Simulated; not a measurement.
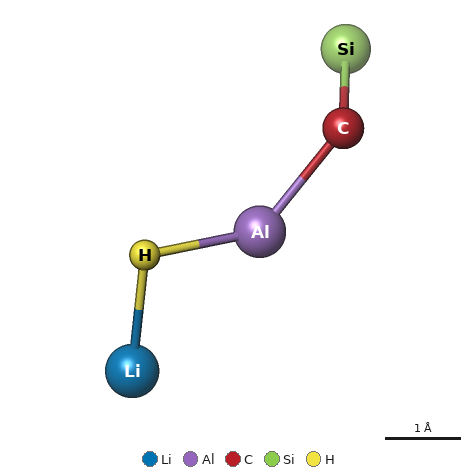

Atoms fade into the background with distance from the viewer. Charge 0, doublet. Computed geometry: PBE0-D4/def2-TZVP optimisation. No frequency run is at hand to confirm it as a minimum. Masses are those of the most abundant isotopes; constants are for the rigid equilibrium geometry.

> What kind of rotor is it, and what are its rotational constants in cm⁻¹?

An asymmetric top (C1): A = 1.02, B = 0.0780, C = 0.0734 cm⁻¹. Ray's parameter κ is −0.99, close to the prolate limit.

The PBE0-D4/def2-TZVP run behind this (5 atoms in its input) needed 1.7 min on 2 threads of Arm Neoverse V1. The host was shared with other jobs. The program was a development build.
